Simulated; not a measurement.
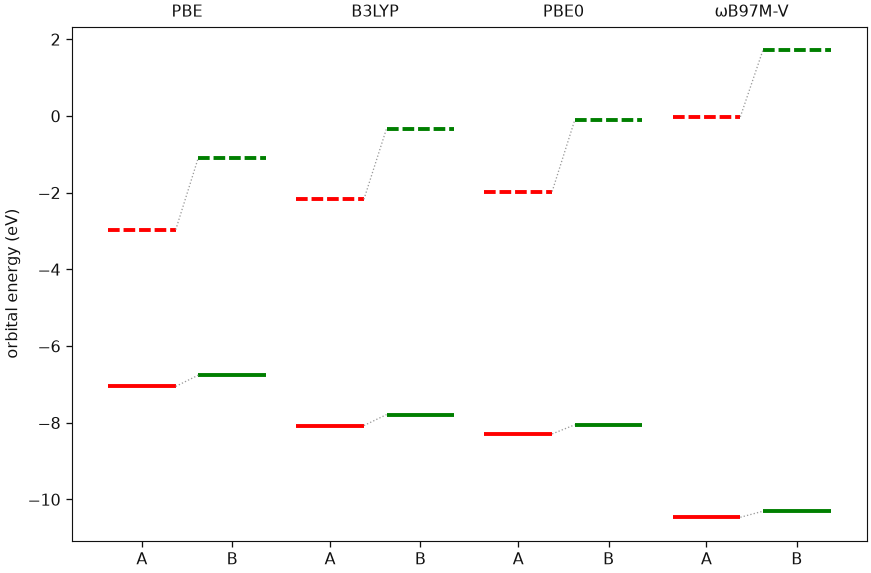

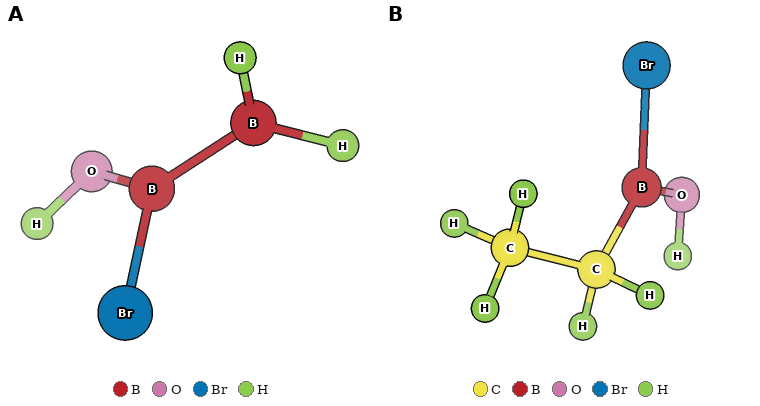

One change: A, B₂H₃OBr (SMILES BB(O)Br), becomes B, C₂H₆BBrO (SMILES CCB(O)Br). BH₂ on B is replaced by C₂H₅. HOMO (solid) and LUMO (dashed) computed in def2-TZVPP at PBE0-D4/def2-TZVP geometries, both minima by their frequencies, gas phase. Empty levels above zero depend strongly on the basis.

**What does the change do to HOMO and LUMO?**

PBE: the HOMO rises by 0.30 eV, the LUMO rises by 1.88 eV, and the separation goes from 4.09 to 5.67 eV. B3LYP: the HOMO rises by 0.29 eV, the LUMO rises by 1.84 eV, and the separation goes from 5.90 to 7.46 eV. PBE0: the HOMO rises by 0.24 eV, the LUMO rises by 1.86 eV, and the separation goes from 6.32 to 7.95 eV. ωB97M-V: the HOMO rises by 0.16 eV, the LUMO rises by 1.74 eV, and the separation goes from 10.44 to 12.02 eV.

**Do the functionals agree on the effect?**

They agree on the direction for both levels; the HOMO shift lies between 0.16 and 0.30 eV and the LUMO shift between 1.74 and 1.88 eV, while the separations themselves differ by up to 6.4 eV between functionals.

Known limits of this run: one conformer of each flexible molecule.
